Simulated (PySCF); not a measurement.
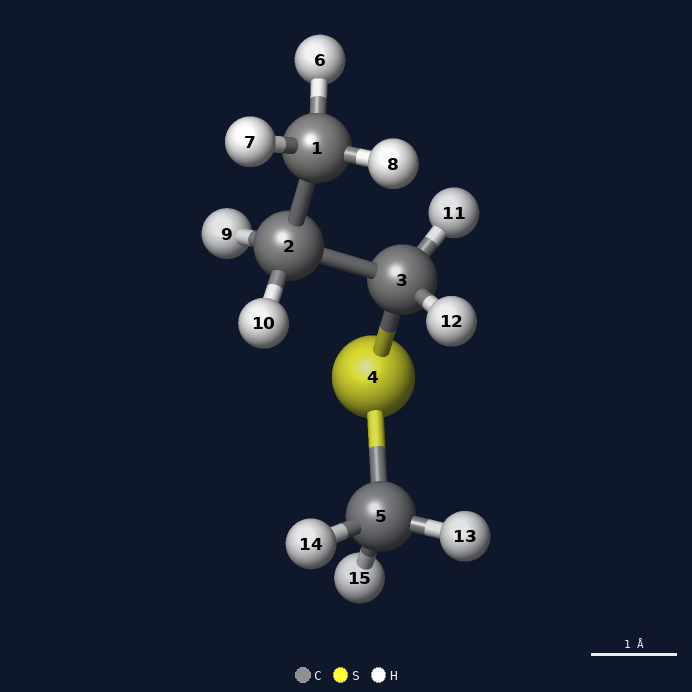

Atoms carry their numbers in the input. Geometry: a frame of a GFN2-xTB molecular-dynamics simulation, not a minimum.

### Describe the coordination of atom 2.

C2 has 4 neighbours (C1 at 1.58, C3 at 1.59, H9 at 1.15, H10 at 1.09 Å); the arrangement is tetrahedral.

### How are the neighbours of atom 1 arranged?

C1 has 4 neighbours (C2 at 1.58, H6 at 1.14, H7 at 1.10, H8 at 1.01 Å); the arrangement is tetrahedral.

### Describe the coordination of atom 4.

S4 has 2 neighbours (C3 at 1.78, C5 at 1.83 Å); the arrangement is bent.

### What is the geometry at C3?

C3 has 4 neighbours (C2 at 1.59, S4 at 1.78, H11 at 1.04, H12 at 1.05 Å); the arrangement is tetrahedral.

### What is the dihedral angle C1–C2–C3–S4?

173° in size, that is anti.

The PBE0/pcSseg-1 NMR shielding run behind this (15 atoms in its input) needed 30 s of wall time on one thread (processor not recorded).
